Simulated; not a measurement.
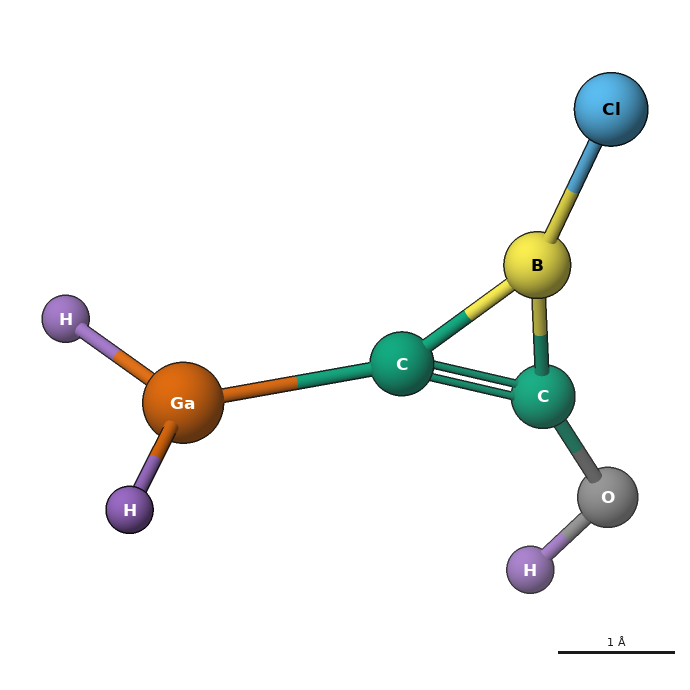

The computed structure is the end point of a PBE0-D4/def2-TZVP optimisation.

Describe the molecule.

The molecule is C2H3BClGaO. Its SMILES string is `OC1=[C]([GaH2])B1Cl`. Among its groups: alkene. This geometry has Cs symmetry. Coordination, clear cases only: 1 O bent; 1 Ga trigonal planar.

The parts below concern this one geometry. Atoms keep their numbers from picture to picture.

**Levels of theory compared**

Program: an electronic-structure code.

Compare vertical IP (eV) at these levels: B2PLYP (frozen core)/def2-TZVPP; B3LYP-D4/def2-TZVPP; CCSD(T)/CBS (MP2 limit from def2-TZVPP and def2-QZVPP plus CCSD(T) − MP2); PBE-D4/def2-TZVPP; PBE0-D4/def2-TZVPP; r2SCAN-D4/def2-TZVPP; ωB97M-V/def2-TZVPP; ωB97X-V/def2-TZVPP.

| level | vertical IP (eV) |
| --- | --- |
| B2PLYP (frozen core)/def2-TZVPP | 9.36 |
| B3LYP-D4/def2-TZVPP | 9.34 |
| CCSD(T)/CBS (MP2 limit from def2-TZVPP and def2-QZVPP plus CCSD(T) − MP2) | 9.65 |
| PBE-D4/def2-TZVPP | 9.01 |
| PBE0-D4/def2-TZVPP | 9.34 |
| r2SCAN-D4/def2-TZVPP | 9.13 |
| ωB97M-V/def2-TZVPP | 9.52 |
| ωB97X-V/def2-TZVPP | 9.55 |

**Vibrations**

Harmonic vibrations computed with RKS PBE0-D4/def2-TZVP at a stationary point of the same level.

List the wavenumbers.

Answer. 21 modes: 72, 103, 138, 177, 328, 371, 489, 512, 535, 603, 611, 624, 745, 862, 1226, 1276, 1441, 1775, 1990, 1990, 3765 cm⁻¹.

**Dipole moment**

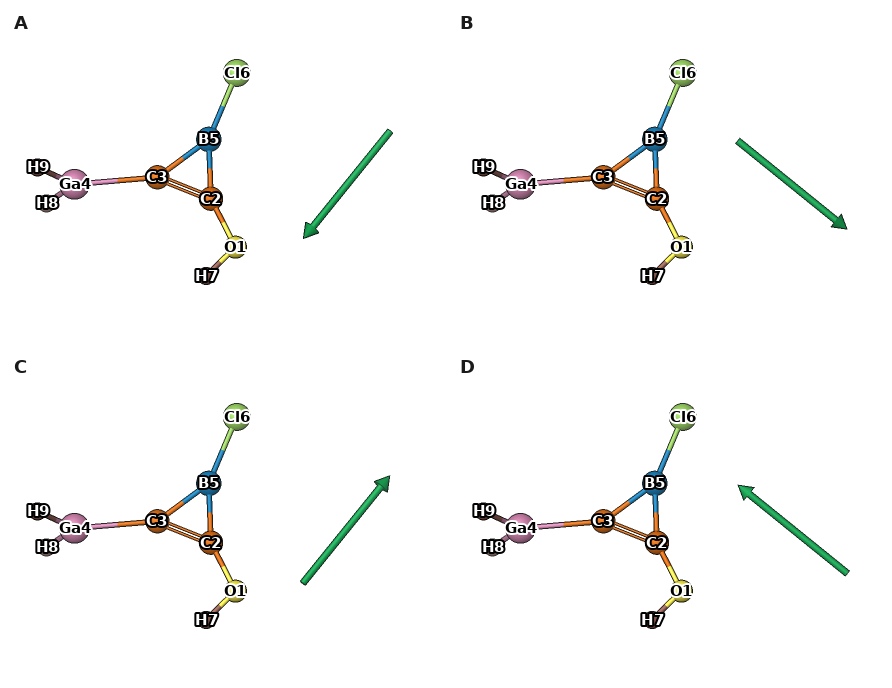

The same molecule four times, each with an arrow. Properties computed with RKS PBE0-D4/def2-TZVP.

Which arrow points along the dipole moment, from the negative to the positive end?

Answer. A. The dipole moment is 2.86 D; it points from the side of Cl6 to the side of H8, H9 (the outermost atoms at the two ends).

**Thermal motion**

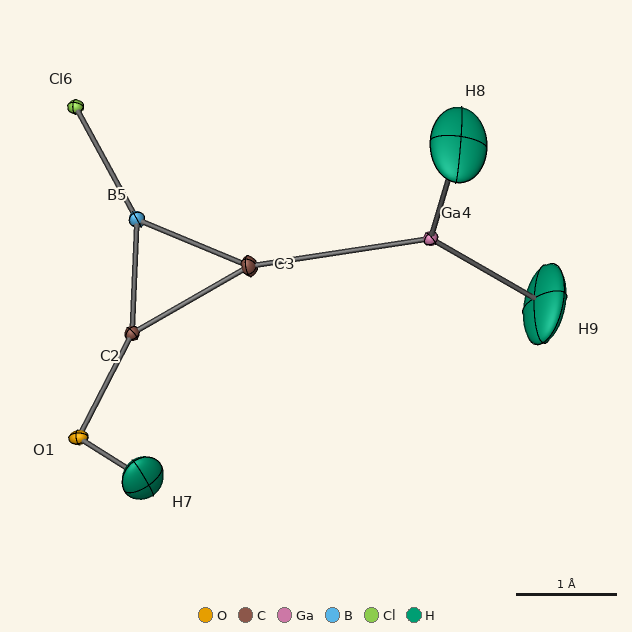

Displacement ellipsoids at the 50 % level, from the internal vibrations of the free molecule (harmonic, no overall translation or rotation; no half-axis is drawn under 0.075 Å). Vibrations computed with RKS PBE0-D4/def2-TZVP. Temperature: 0 K (zero-point motion alone).

Give the displacement parameters, one line for each set of equivalent atoms.

```
  atom  U_eq (Å²)   rms amplitudes (Å)
    O1     0.0026  0.039, 0.045, 0.065
    C2     0.0022  0.039, 0.047, 0.052
    C3     0.0038  0.037, 0.065, 0.077
   Ga4    0.00043  0.007, 0.019, 0.029
    B5     0.0030  0.043, 0.052, 0.067
   Cl6     0.0013  0.017, 0.026, 0.053
    H7     0.0204  0.081, 0.146, 0.183
H8, H9     0.0464  0.092, 0.186, 0.310
```

Time and hardware: 16 of the runs behind this (inputs of 9 atoms) took 3.7 to 94 s of wall time each (median 18 s), on 2 threads of AMD EPYC 7R13, plus one NVIDIA H100 GPU for 2 of the runs. For example: PBE-D4/def2-TZVPP single point, 3.7 s on 2 threads; B3LYP-D4/def2-TZVPP single point, 8.5 s on 2 threads; PBE-D4/def2-TZVPP, 15 s on 2 threads; B3LYP-D4/def2-TZVPP, 26 s on 2 threads; wB97X-V/def2-TZVPP, 73 s on 2 threads; PBE0-D4/def2-TZVP vibrational analysis, 94 s on one NVIDIA H100 GPU, with 2 threads. Launch command of the longest: `dft run in.yaml --threads 2 --pin off --events-out ev --progress --plain --max-ram 22528MiB --backend cuda --devices 0, --max-vram 18GiB`. The times give a sense of scale, and aren't a controlled comparison. The hosts and some GPUs were shared, so the times are rough. The program was a development build.
